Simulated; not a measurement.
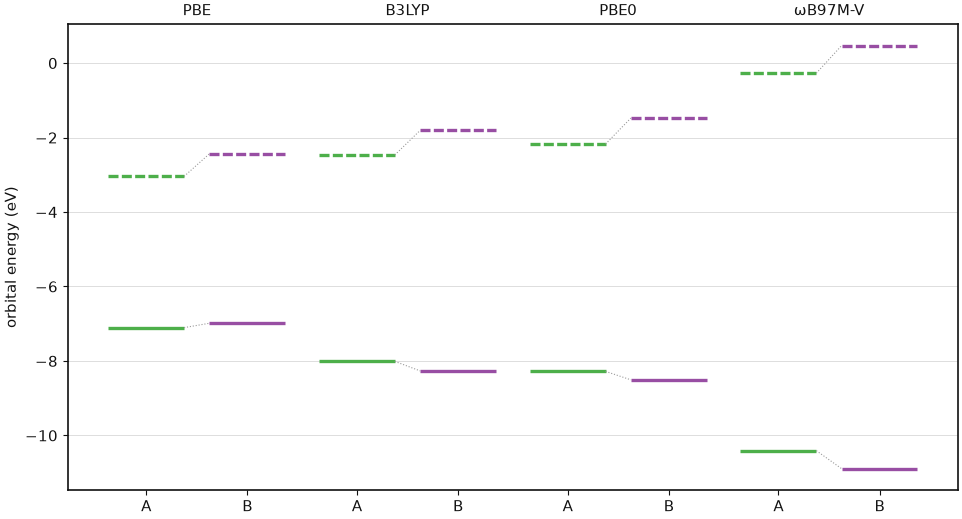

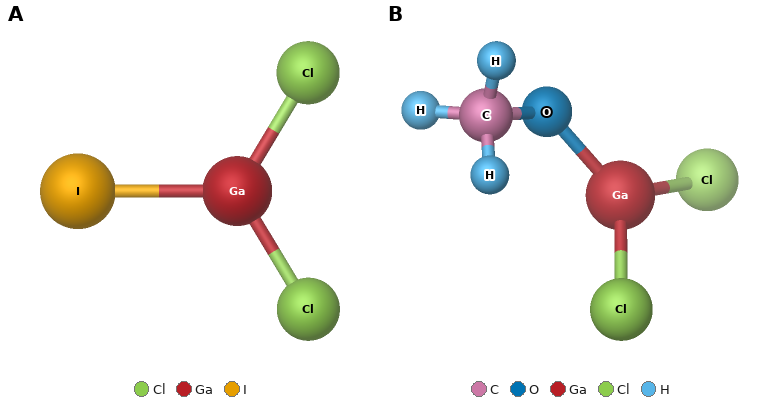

One change: A, GaICl₂ (SMILES [Cl][Ga]([Cl])[I]), becomes B, CH₃Cl₂GaO (SMILES C[O][Ga]([Cl])[Cl]). I on Ga is replaced by CH₃O (bound through O). HOMO (solid) and LUMO (dashed) computed in def2-TZVPP at PBE0-D4/def2-TZVP geometries, both minima by their frequencies, gas phase. Empty levels above zero depend strongly on the basis.

> What does the change do to HOMO and LUMO?

PBE: the HOMO rises by 0.12 eV, the LUMO rises by 0.61 eV, and the separation goes from 4.06 to 4.55 eV. B3LYP: the HOMO falls by 0.26 eV, the LUMO rises by 0.66 eV, and the separation goes from 5.54 to 6.46 eV. PBE0: the HOMO falls by 0.23 eV, the LUMO rises by 0.70 eV, and the separation goes from 6.11 to 7.03 eV. ωB97M-V: the HOMO falls by 0.48 eV, the LUMO rises by 0.74 eV, and the separation goes from 10.14 to 11.36 eV.

> Do the functionals agree on the effect?

Not on every direction; the HOMO shift lies between −0.48 and 0.12 eV and the LUMO shift between 0.61 and 0.74 eV, while the separations themselves differ by up to 6.8 eV between functionals.

Caveats: core potentials past krypton; spin-orbit coupling is left out, and with I it can shift these values; one conformer of each flexible molecule.
